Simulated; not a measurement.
# Vibrational modes of NbTe₂

A single layer of NbTe₂ with a hexagonal cell, 3.7 Å from its lowest to its highest nuclei. Drawn are two of the zone-centre modes. The arrows give direction and relative size of each atom's displacement. Modes computed with PBEsol by linear response.

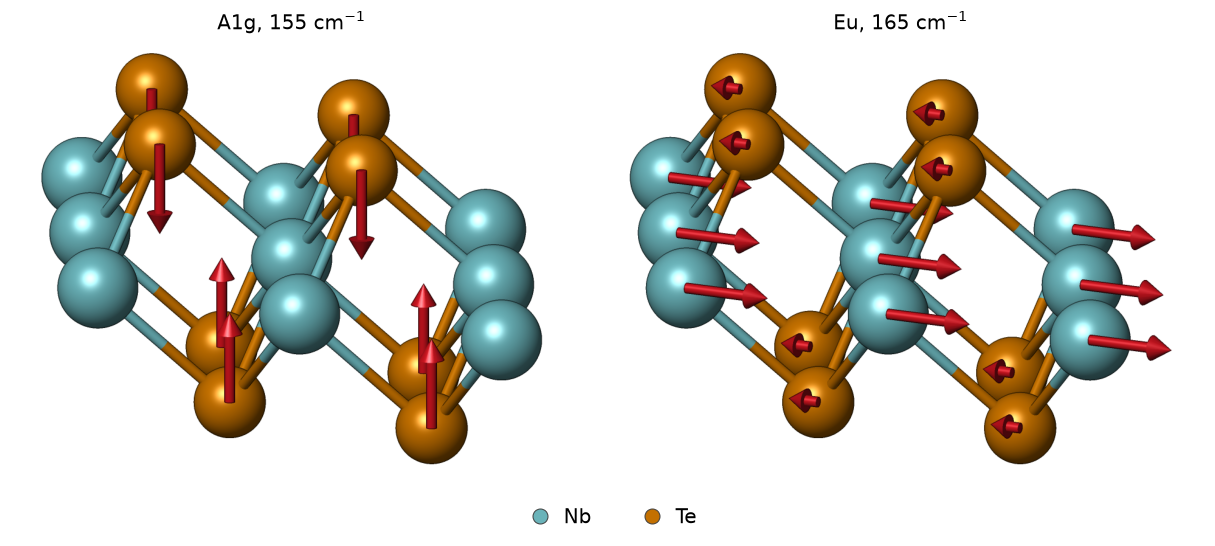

- The A1g mode at 155 cm⁻¹: the Nb atom stays at rest and the Te atoms move.
- The Eu mode at 165 cm⁻¹ is twofold, so the motion can also point elsewhere; in it Nb has 73 % of the kinetic energy.

Away from the zone centre this structure has imaginary frequencies with PBEsol, so it isn't stable at this level.

Cost of the run (DFPT phonons, PBEsol, NbTe2, 3 atoms, k-mesh 18×18×1, cutoff 420 eV): 2.9 min of wall time on 4 threads of Arm Neoverse V1, shared host.
